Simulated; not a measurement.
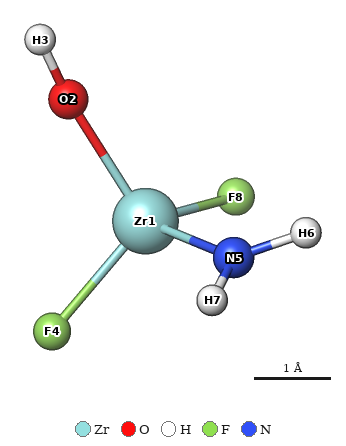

Figure 1. The input geometry (ball-and-stick view, seen at a tilt; atoms are numbered from 1 in the order of the input). Sticks mark near contacts. Bond lengths as drawn: F–Zr 1.92 Å, H–N 1.02 Å, H–O 0.96 Å, N–Zr 2.04 Å and O–Zr 1.93 Å.

## Molecular dynamics, with input and output: ZrNH$_{3}$OF$_{2}$ (part 1 of 5)

The run: molecular dynamics of ZrNH$_{3}$OF$_{2}$. Method and program: RKS B3LYP-D4/def2-SVP.

It belongs to a series of runs on one base structure; here: dynamics from the start. Figures and captions count atoms from 1; the log counts them from 0 in places.

Input file
```yaml
crystal:
  periodic: [false, false, false]
  atoms:
    - { symbol: Zr, position_ang: [-0.0846, -0.019766, -0.056032] }
    - { symbol: O, position_ang: [-0.281595, -0.189606, 1.853981] }
    - { symbol: H, position_ang: [-0.520002, -0.038542, 2.770781] }
    - { symbol: F, position_ang: [1.787756, 0.149405, -0.457373] }
    - { symbol: "N", position_ang: [-0.993766, 1.66233, -0.754097] }
    - { symbol: H, position_ang: [-1.966863, 1.735974, -1.052122] }
    - { symbol: H, position_ang: [-0.574192, 2.590218, -0.817404] }
    - { symbol: F, position_ang: [-0.964038, -1.511413, -0.890234] }
basis:
  gaussian: { orbitals: def2-SVP }
hamiltonian:
  xc: b3lyp
  dispersion: d4
md:
  timestep: 1.0
  n_steps: 166
  ensemble: nvt_langevin
  temperature: 2000.0
  initial_velocities: maxwell_boltzmann
  seed: 805675
  friction: 0.001
```

Run on 2 threads of Arm Neoverse V1, 24 GiB of memory available, shared host.

Launched with:
```bash
dft run input.yaml --threads 2 --pin off --max-ram 3072MiB --backend cpu --events-out ev --progress --plain --runs-dir out
```

Log
```
Engine: dft, aarch64-unknown-linux-gnu
Functional definition: B3LYP
  parameter a0 = 0.2
  parameter ax = 0.72
  parameter ac = 0.81
  exchange = (1 - a0 - ax)*slater_x + ax*b88_x + a0*exact_x
  correlation = (1 - ac)*vwn_rpa_c + ac*lyp_c
1095 factors; integrals over basis functions are off by at most 4.5e-4 eV
mean field evaluation 1: about -10285.1486 eV, gradient 9.4e1 eV
mean field evaluation 2: about -10209.2705 eV, gradient 2.1e2 eV
mean field evaluation 4: about -10300.8897 eV, gradient 8.9e0 eV
mean field evaluation 8: about -10301.0827 eV, gradient 3.7e-1 eV
mean field evaluation 16: about -10301.0829 eV, gradient 6.0e-5 eV
mean field -10301.08293316 eV, -378.5578154688 hartree, gradient 9.4e-6 eV, S^2 0.000000; 0 other end points of the search recorded, 0 dependent functions left out
the calculation of the forces begins
reference -10301.08326183 eV, -378.5578275472 hartree; 24, 24 occupied and 78, 78 virtual orbitals, 1095 factors
md step     0: t =     0.00 fs  T =  1750.0 K  F+E_penalty+E_count = -10301.31361951 eV  E_kin = 1.809640 eV  (29 SCF iters)
these checks for a lower state are left out or cut short: starts, cluster_reference, orbital_swaps, neighbouring_geometries, increment
1095 factors; integrals over basis functions are off by at most 5.2e-4 eV
mean field -10300.75511481 eV, -378.5457683666 hartree, gradient 1.1e-5 eV, S^2 0.000000; 0 other end points of the search recorded, 0 dependent functions left out
the calculation of the forces begins
reference -10300.75544319 eV, -378.5457804345 hartree; 24, 24 occupied and 78, 78 virtual orbitals, 1095 factors
md step     1: t =     1.00 fs  T =  1529.2 K  F+E_penalty+E_count = -10300.98581709 eV  E_kin = 1.581268 eV  (31 SCF iters, 11 dispersion substeps)
[... from here on the SCF iterations and repeated set-up lines of each step are left out, up to the last step ...]
md step     2: t =     2.00 fs  T =  1135.8 K  F+E_penalty+E_count = -10300.54299103 eV  E_kin = 1.174560 eV  (32 SCF iters, 11 dispersion substeps)
md step     3: t =     3.00 fs  T =  1254.0 K  F+E_penalty+E_count = -10300.67812913 eV  E_kin = 1.296727 eV  (32 SCF iters, 11 dispersion substeps)
md step     4: t =     4.00 fs  T =  1402.1 K  F+E_penalty+E_count = -10300.86031632 eV  E_kin = 1.449866 eV  (31 SCF iters, 11 dispersion substeps)
md step     5: t =     5.00 fs  T =  1423.0 K  F+E_penalty+E_count = -10300.84599772 eV  E_kin = 1.471473 eV  (31 SCF iters, 11 dispersion substeps)
md step     6: t =     6.00 fs  T =  1218.9 K  F+E_penalty+E_count = -10300.67761656 eV  E_kin = 1.260482 eV  (32 SCF iters, 11 dispersion substeps)
md step     7: t =     7.00 fs  T =   973.7 K  F+E_penalty+E_count = -10300.34035733 eV  E_kin = 1.006930 eV  (32 SCF iters, 11 dispersion substeps)
md step     8: t =     8.00 fs  T =   918.3 K  F+E_penalty+E_count = -10300.30592653 eV  E_kin = 0.949610 eV  (32 SCF iters, 11 dispersion substeps)
md step     9: t =     9.00 fs  T =  1276.9 K  F+E_penalty+E_count = -10300.73565944 eV  E_kin = 1.320444 eV  (32 SCF iters, 11 dispersion substeps)
md step    10: t =    10.00 fs  T =  1346.7 K  F+E_penalty+E_count = -10300.83276172 eV  E_kin = 1.392577 eV  (31 SCF iters, 11 dispersion substeps)
md step    11: t =    11.00 fs  T =   965.3 K  F+E_penalty+E_count = -10300.41242213 eV  E_kin = 0.998230 eV  (32 SCF iters, 11 dispersion substeps)
md step    12: t =    12.00 fs  T =   710.7 K  F+E_penalty+E_count = -10300.14413157 eV  E_kin = 0.734884 eV  (32 SCF iters, 11 dispersion substeps)
md step    13: t =    13.00 fs  T =   915.0 K  F+E_penalty+E_count = -10300.40248994 eV  E_kin = 0.946153 eV  (32 SCF iters, 11 dispersion substeps)
md step    14: t =    14.00 fs  T =  1151.5 K  F+E_penalty+E_count = -10300.61309852 eV  E_kin = 1.190787 eV  (32 SCF iters, 11 dispersion substeps)
md step    15: t =    15.00 fs  T =  1110.6 K  F+E_penalty+E_count = -10300.56541825 eV  E_kin = 1.148459 eV  (31 SCF iters, 11 dispersion substeps)
md step    16: t =    16.00 fs  T =   816.2 K  F+E_penalty+E_count = -10300.23494187 eV  E_kin = 0.843974 eV  (32 SCF iters, 11 dispersion substeps)
md step    17: t =    17.00 fs  T =   636.7 K  F+E_penalty+E_count = -10299.99615866 eV  E_kin = 0.658361 eV  (32 SCF iters, 11 dispersion substeps)
md step    18: t =    18.00 fs  T =   975.4 K  F+E_penalty+E_count = -10300.38420007 eV  E_kin = 1.008604 eV  (29 SCF iters, 11 dispersion substeps)
md step    19: t =    19.00 fs  T =  1259.7 K  F+E_penalty+E_count = -10300.72928924 eV  E_kin = 1.302643 eV  (31 SCF iters, 11 dispersion substeps)
md step    20: t =    20.00 fs  T =  1079.1 K  F+E_penalty+E_count = -10300.50506932 eV  E_kin = 1.115910 eV  (31 SCF iters, 11 dispersion substeps)
md step    21: t =    21.00 fs  T =   757.3 K  F+E_penalty+E_count = -10300.04825604 eV  E_kin = 0.783062 eV  (32 SCF iters, 11 dispersion substeps)
md step    22: t =    22.00 fs  T =   918.0 K  F+E_penalty+E_count = -10300.25655475 eV  E_kin = 0.949258 eV  (32 SCF iters, 11 dispersion substeps)
md step    23: t =    23.00 fs  T =  1265.2 K  F+E_penalty+E_count = -10300.65241778 eV  E_kin = 1.308328 eV  (32 SCF iters, 11 dispersion substeps)
md step    24: t =    24.00 fs  T =  1281.1 K  F+E_penalty+E_count = -10300.66198007 eV  E_kin = 1.324787 eV  (31 SCF iters, 11 dispersion substeps)
md step    25: t =    25.00 fs  T =   987.9 K  F+E_penalty+E_count = -10300.33913897 eV  E_kin = 1.021583 eV  (31 SCF iters, 11 dispersion substeps)
md step    26: t =    26.00 fs  T =   677.9 K  F+E_penalty+E_count = -10299.97150198 eV  E_kin = 0.701035 eV  (32 SCF iters, 11 dispersion substeps)
md step    27: t =    27.00 fs  T =   750.0 K  F+E_penalty+E_count = -10300.06753690 eV  E_kin = 0.775537 eV  (32 SCF iters, 11 dispersion substeps)
md step    28: t =    28.00 fs  T =  1009.7 K  F+E_penalty+E_count = -10300.41596877 eV  E_kin = 1.044108 eV  (32 SCF iters, 11 dispersion substeps)
md step    29: t =    29.00 fs  T =  1071.5 K  F+E_penalty+E_count = -10300.50353299 eV  E_kin = 1.108021 eV  (30 SCF iters, 11 dispersion substeps)
md step    30: t =    30.00 fs  T =   771.7 K  F+E_penalty+E_count = -10300.19330034 eV  E_kin = 0.798009 eV  (31 SCF iters, 11 dispersion substeps)
md step    31: t =    31.00 fs  T =   476.8 K  F+E_penalty+E_count = -10299.83355924 eV  E_kin = 0.493045 eV  (32 SCF iters, 11 dispersion substeps)
md step    32: t =    32.00 fs  T =   697.3 K  F+E_penalty+E_count = -10300.09078024 eV  E_kin = 0.721013 eV  (32 SCF iters, 11 dispersion substeps)
md step    33: t =    33.00 fs  T =  1030.4 K  F+E_penalty+E_count = -10300.42012850 eV  E_kin = 1.065558 eV  (31 SCF iters, 11 dispersion substeps)
md step    34: t =    34.00 fs  T =   984.3 K  F+E_penalty+E_count = -10300.37111965 eV  E_kin = 1.017896 eV  (31 SCF iters, 11 dispersion substeps)
md step    35: t =    35.00 fs  T =   732.9 K  F+E_penalty+E_count = -10300.07692289 eV  E_kin = 0.757865 eV  (32 SCF iters, 11 dispersion substeps)
md step    36: t =    36.00 fs  T =   520.1 K  F+E_penalty+E_count = -10299.85068481 eV  E_kin = 0.537851 eV  (32 SCF iters, 11 dispersion substeps)
md step    37: t =    37.00 fs  T =   673.5 K  F+E_penalty+E_count = -10300.06460579 eV  E_kin = 0.696415 eV  (30 SCF iters, 11 dispersion substeps)
md step    38: t =    38.00 fs  T =   944.0 K  F+E_penalty+E_count = -10300.36052593 eV  E_kin = 0.976129 eV  (30 SCF iters, 11 dispersion substeps)
md step    39: t =    39.00 fs  T =   892.4 K  F+E_penalty+E_count = -10300.29520051 eV  E_kin = 0.922767 eV  (31 SCF iters, 11 dispersion substeps)
md step    40: t =    40.00 fs  T =   537.1 K  F+E_penalty+E_count = -10299.88120978 eV  E_kin = 0.555407 eV  (32 SCF iters, 11 dispersion substeps)
md step    41: t =    41.00 fs  T =   565.5 K  F+E_penalty+E_count = -10299.89819527 eV  E_kin = 0.584761 eV  (32 SCF iters, 11 dispersion substeps)
md step    42: t =    42.00 fs  T =   917.3 K  F+E_penalty+E_count = -10300.35348062 eV  E_kin = 0.948610 eV  (32 SCF iters, 11 dispersion substeps)
md step    43: t =    43.00 fs  T =  1091.3 K  F+E_penalty+E_count = -10300.51221560 eV  E_kin = 1.128476 eV  (31 SCF iters, 11 dispersion substeps)
md step    44: t =    44.00 fs  T =   982.9 K  F+E_penalty+E_count = -10300.34586455 eV  E_kin = 1.016362 eV  (30 SCF iters, 11 dispersion substeps)
md step    45: t =    45.00 fs  T =   761.3 K  F+E_penalty+E_count = -10300.06342932 eV  E_kin = 0.787216 eV  (32 SCF iters, 11 dispersion substeps)
md step    46: t =    46.00 fs  T =   851.6 K  F+E_penalty+E_count = -10300.16082975 eV  E_kin = 0.880666 eV  (32 SCF iters, 11 dispersion substeps)
md step    47: t =    47.00 fs  T =  1128.6 K  F+E_penalty+E_count = -10300.51810934 eV  E_kin = 1.167080 eV  (31 SCF iters, 11 dispersion substeps)
md step    48: t =    48.00 fs  T =  1324.7 K  F+E_penalty+E_count = -10300.71941950 eV  E_kin = 1.369847 eV  (29 SCF iters, 11 dispersion substeps)
md step    49: t =    49.00 fs  T =  1204.1 K  F+E_penalty+E_count = -10300.61373676 eV  E_kin = 1.245115 eV  (30 SCF iters, 11 dispersion substeps)
md step    50: t =    50.00 fs  T =   937.3 K  F+E_penalty+E_count = -10300.27157766 eV  E_kin = 0.969265 eV  (29 SCF iters, 11 dispersion substeps)
md step    51: t =    51.00 fs  T =   956.0 K  F+E_penalty+E_count = -10300.30000721 eV  E_kin = 0.988552 eV  (32 SCF iters, 11 dispersion substeps)
md step    52: t =    52.00 fs  T =  1310.6 K  F+E_penalty+E_count = -10300.68728409 eV  E_kin = 1.355299 eV  (31 SCF iters, 11 dispersion substeps)
md step    53: t =    53.00 fs  T =  1431.3 K  F+E_penalty+E_count = -10300.80327130 eV  E_kin = 1.480042 eV  (31 SCF iters, 11 dispersion substeps)
md step    54: t =    54.00 fs  T =  1145.2 K  F+E_penalty+E_count = -10300.48772297 eV  E_kin = 1.184200 eV  (31 SCF iters, 11 dispersion substeps)
md step    55: t =    55.00 fs  T =   865.0 K  F+E_penalty+E_count = -10300.13106695 eV  E_kin = 0.894508 eV  (32 SCF iters, 11 dispersion substeps)
md step    56: t =    56.00 fs  T =   961.4 K  F+E_penalty+E_count = -10300.26363321 eV  E_kin = 0.994113 eV  (32 SCF iters, 11 dispersion substeps)
md step    57: t =    57.00 fs  T =  1224.2 K  F+E_penalty+E_count = -10300.56461882 eV  E_kin = 1.265911 eV  (28 SCF iters, 11 dispersion substeps)
md step    58: t =    58.00 fs  T =  1222.7 K  F+E_penalty+E_count = -10300.58018058 eV  E_kin = 1.264378 eV  (31 SCF iters, 11 dispersion substeps)
md step    59: t =    59.00 fs  T =   901.2 K  F+E_penalty+E_count = -10300.20636930 eV  E_kin = 0.931934 eV  (31 SCF iters, 11 dispersion substeps)
md step    60: t =    60.00 fs  T =   629.9 K  F+E_penalty+E_count = -10299.83592718 eV  E_kin = 0.651391 eV  (31 SCF iters, 11 dispersion substeps)
md step    61: t =    61.00 fs  T =   859.0 K  F+E_penalty+E_count = -10300.12367449 eV  E_kin = 0.888309 eV  (32 SCF iters, 11 dispersion substeps)
md step    62: t =    62.00 fs  T =  1195.1 K  F+E_penalty+E_count = -10300.49329802 eV  E_kin = 1.235789 eV  (31 SCF iters, 11 dispersion substeps)
md step    63: t =    63.00 fs  T =  1041.0 K  F+E_penalty+E_count = -10300.35428016 eV  E_kin = 1.076493 eV  (31 SCF iters, 11 dispersion substeps)
md step    64: t =    64.00 fs  T =   711.0 K  F+E_penalty+E_count = -10299.96076734 eV  E_kin = 0.735204 eV  (31 SCF iters, 11 dispersion substeps)
md step    65: t =    65.00 fs  T =   753.9 K  F+E_penalty+E_count = -10300.01613816 eV  E_kin = 0.779591 eV  (32 SCF iters, 11 dispersion substeps)
md step    66: t =    66.00 fs  T =  1085.1 K  F+E_penalty+E_count = -10300.39532786 eV  E_kin = 1.122059 eV  (32 SCF iters, 11 dispersion substeps)
md step    67: t =    67.00 fs  T =  1251.7 K  F+E_penalty+E_count = -10300.54405765 eV  E_kin = 1.294318 eV  (31 SCF iters, 11 dispersion substeps)
md step    68: t =    68.00 fs  T =  1189.2 K  F+E_penalty+E_count = -10300.46568521 eV  E_kin = 1.229742 eV  (31 SCF iters, 11 dispersion substeps)
md step    69: t =    69.00 fs  T =  1069.0 K  F+E_penalty+E_count = -10300.31845355 eV  E_kin = 1.105439 eV  (31 SCF iters, 11 dispersion substeps)
md step    70: t =    70.00 fs  T =  1118.1 K  F+E_penalty+E_count = -10300.31312466 eV  E_kin = 1.156189 eV  (32 SCF iters, 11 dispersion substeps)
md step    71: t =    71.00 fs  T =  1322.1 K  F+E_penalty+E_count = -10300.59217418 eV  E_kin = 1.367194 eV  (31 SCF iters, 11 dispersion substeps)
md step    72: t =    72.00 fs  T =  1384.8 K  F+E_penalty+E_count = -10300.70378290 eV  E_kin = 1.431960 eV  (30 SCF iters, 11 dispersion substeps)
md step    73: t =    73.00 fs  T =  1097.5 K  F+E_penalty+E_count = -10300.43027850 eV  E_kin = 1.134940 eV  (32 SCF iters, 11 dispersion substeps)
md step    74: t =    74.00 fs  T =  1000.5 K  F+E_penalty+E_count = -10300.28167320 eV  E_kin = 1.034628 eV  (32 SCF iters, 11 dispersion substeps)
md step    75: t =    75.00 fs  T =  1192.2 K  F+E_penalty+E_count = -10300.48739100 eV  E_kin = 1.232832 eV  (29 SCF iters, 11 dispersion substeps)
md step    76: t =    76.00 fs  T =  1206.3 K  F+E_penalty+E_count = -10300.55988125 eV  E_kin = 1.247419 eV  (31 SCF iters, 11 dispersion substeps)
md step    77: t =    77.00 fs  T =  1162.8 K  F+E_penalty+E_count = -10300.50825676 eV  E_kin = 1.202425 eV  (30 SCF iters, 11 dispersion substeps)
md step    78: t =    78.00 fs  T =  1011.5 K  F+E_penalty+E_count = -10300.36524561 eV  E_kin = 1.045989 eV  (31 SCF iters, 11 dispersion substeps)
md step    79: t =    79.00 fs  T =   802.6 K  F+E_penalty+E_count = -10300.09516961 eV  E_kin = 0.829910 eV  (32 SCF iters, 11 dispersion substeps)
md step    80: t =    80.00 fs  T =   861.6 K  F+E_penalty+E_count = -10300.17723418 eV  E_kin = 0.890950 eV  (32 SCF iters, 11 dispersion substeps)
md step    81: t =    81.00 fs  T =  1168.3 K  F+E_penalty+E_count = -10300.51358635 eV  E_kin = 1.208162 eV  (31 SCF iters, 11 dispersion substeps)
md step    82: t =    82.00 fs  T =  1151.8 K  F+E_penalty+E_count = -10300.48304420 eV  E_kin = 1.191104 eV  (31 SCF iters, 11 dispersion substeps)
md step    83: t =    83.00 fs  T =   820.4 K  F+E_penalty+E_count = -10300.07838374 eV  E_kin = 0.848322 eV  (31 SCF iters, 11 dispersion substeps)
md step    84: t =    84.00 fs  T =   744.8 K  F+E_penalty+E_count = -10299.99511757 eV  E_kin = 0.770211 eV  (32 SCF iters, 11 dispersion substeps)
md step    85: t =    85.00 fs  T =   960.3 K  F+E_penalty+E_count = -10300.25544426 eV  E_kin = 0.993045 eV  (32 SCF iters, 11 dispersion substeps)
md step    86: t =    86.00 fs  T =  1090.0 K  F+E_penalty+E_count = -10300.38704235 eV  E_kin = 1.127153 eV  (31 SCF iters, 11 dispersion substeps)
md step    87: t =    87.00 fs  T =   975.5 K  F+E_penalty+E_count = -10300.28059758 eV  E_kin = 1.008732 eV  (31 SCF iters, 11 dispersion substeps)
md step    88: t =    88.00 fs  T =   721.6 K  F+E_penalty+E_count = -10299.95257664 eV  E_kin = 0.746219 eV  (31 SCF iters, 11 dispersion substeps)
md step    89: t =    89.00 fs  T =   741.1 K  F+E_penalty+E_count = -10299.93521146 eV  E_kin = 0.766382 eV  (32 SCF iters, 11 dispersion substeps)
md step    90: t =    90.00 fs  T =  1027.6 K  F+E_penalty+E_count = -10300.31836844 eV  E_kin = 1.062666 eV  (31 SCF iters, 11 dispersion substeps)
md step    91: t =    91.00 fs  T =  1233.5 K  F+E_penalty+E_count = -10300.55062407 eV  E_kin = 1.275547 eV  (30 SCF iters, 11 dispersion substeps)
md step    92: t =    92.00 fs  T =  1104.5 K  F+E_penalty+E_count = -10300.41038010 eV  E_kin = 1.142096 eV  (30 SCF iters, 11 dispersion substeps)
md step    93: t =    93.00 fs  T =   829.2 K  F+E_penalty+E_count = -10300.08924951 eV  E_kin = 0.857442 eV  (31 SCF iters, 11 dispersion substeps)
md step    94: t =    94.00 fs  T =   978.1 K  F+E_penalty+E_count = -10300.23381119 eV  E_kin = 1.011428 eV  (29 SCF iters, 11 dispersion substeps)
md step    95: t =    95.00 fs  T =  1328.3 K  F+E_penalty+E_count = -10300.62984810 eV  E_kin = 1.373529 eV  (30 SCF iters, 11 dispersion substeps)
md step    96: t =    96.00 fs  T =  1437.2 K  F+E_penalty+E_count = -10300.73208454 eV  E_kin = 1.486210 eV  (30 SCF iters, 11 dispersion substeps)
md step    97: t =    97.00 fs  T =  1206.7 K  F+E_penalty+E_count = -10300.44583733 eV  E_kin = 1.247805 eV  (31 SCF iters, 11 dispersion substeps)
md step    98: t =    98.00 fs  T =   959.5 K  F+E_penalty+E_count = -10300.17032866 eV  E_kin = 0.992185 eV  (32 SCF iters, 11 dispersion substeps)
md step    99: t =    99.00 fs  T =  1146.9 K  F+E_penalty+E_count = -10300.41135463 eV  E_kin = 1.185985 eV  (32 SCF iters, 11 dispersion substeps)
md step   100: t =   100.00 fs  T =  1517.0 K  F+E_penalty+E_count = -10300.80234290 eV  E_kin = 1.568661 eV  (31 SCF iters, 11 dispersion substeps)
md step   101: t =   101.00 fs  T =  1577.0 K  F+E_penalty+E_count = -10300.88917031 eV  E_kin = 1.630746 eV  (31 SCF iters, 11 dispersion substeps)
md step   102: t =   102.00 fs  T =  1269.1 K  F+E_penalty+E_count = -10300.53942059 eV  E_kin = 1.312354 eV  (31 SCF iters, 11 dispersion substeps)
md step   103: t =   103.00 fs  T =   960.3 K  F+E_penalty+E_count = -10300.20140847 eV  E_kin = 0.993034 eV  (32 SCF iters, 11 dispersion substeps)
md step   104: t =   104.00 fs  T =  1268.3 K  F+E_penalty+E_count = -10300.54486399 eV  E_kin = 1.311547 eV  (32 SCF iters, 11 dispersion substeps)
md step   105: t =   105.00 fs  T =  1581.2 K  F+E_penalty+E_count = -10300.86230290 eV  E_kin = 1.635101 eV  (32 SCF iters, 11 dispersion substeps)
md step   106: t =   106.00 fs  T =  1376.0 K  F+E_penalty+E_count = -10300.64553935 eV  E_kin = 1.422908 eV  (32 SCF iters, 11 dispersion substeps)
md step   107: t =   107.00 fs  T =   950.0 K  F+E_penalty+E_count = -10300.15230907 eV  E_kin = 0.982379 eV  (32 SCF iters, 11 dispersion substeps)
md step   108: t =   108.00 fs  T =   854.2 K  F+E_penalty+E_count = -10300.07924260 eV  E_kin = 0.883330 eV  (32 SCF iters, 11 dispersion substeps)
md step   109: t =   109.00 fs  T =  1162.8 K  F+E_penalty+E_count = -10300.46930860 eV  E_kin = 1.202432 eV  (32 SCF iters, 11 dispersion substeps)
```

The B3LYP-D4/def2-SVP dynamics run behind this (8 atoms in its input) took 8.8 min of wall time on 2 threads of Arm Neoverse V1. The machine was shared with other jobs. The program was a development build.
